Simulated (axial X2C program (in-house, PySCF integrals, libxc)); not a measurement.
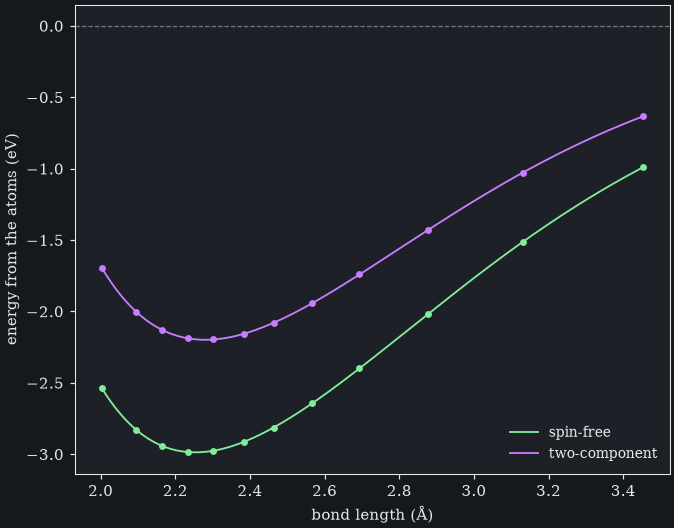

Energy from the atoms of AtBe without and with spin-orbit coupling, each for the lowest determinant of its search; each curve counts from its own atoms. Two-component run: Diatomic molecule, all-electron two-component X2C with atomic mean field, collinear spin, one determinant with the occupation by ω held, energies from the lowest atomic determinants, closed shells restricted. Computed with an in-house axial X2C program; basis dyall-cv3z; with the Gaunt term; method LDA; Ω = 1/2. The other run uses one-electron spin-free X2C with complex orbitals, without the two-electron relativistic terms, so the difference isn't spin-orbit coupling alone; electrons beyond closed shells σ↑. Splines pass through the computed points, which are marked.

Where is the minimum of each curve?

Answer. spin-free: near 2.25 Å, −2.99 eV; two-component: near 2.28 Å, −2.20 eV (from the spline).

Order the curves at 2.00 Å, where they differ most.

Answer. spin-free −2.54, two-component −1.69 eV, from lowest to highest.

Give the values at the computed points.

Answer. In eV:
```csv
bond length (Å),spin-free,two-component
2.00,−2.54,−1.69
2.09,−2.83,−2.00
2.16,−2.94,−2.13
2.23,−2.98,−2.19
2.30,−2.98,−2.20
2.38,−2.91,−2.16
2.46,−2.81,−2.08
2.57,−2.64,−1.94
2.69,−2.40,−1.74
2.88,−2.02,−1.43
3.13,−1.51,−1.03
3.45,−0.99,−0.63
```

Caveats, for all or some of the runs: functional without a current term on a determinant with orbital currents, of the molecule or an atom.

Of two timed runs behind this (inputs of 2 atoms), the shorter took 3.1 s of wall time and the longer 3.4 s, on 2 threads of Arm Neoverse V1. The hosts were shared, so the times are rough.
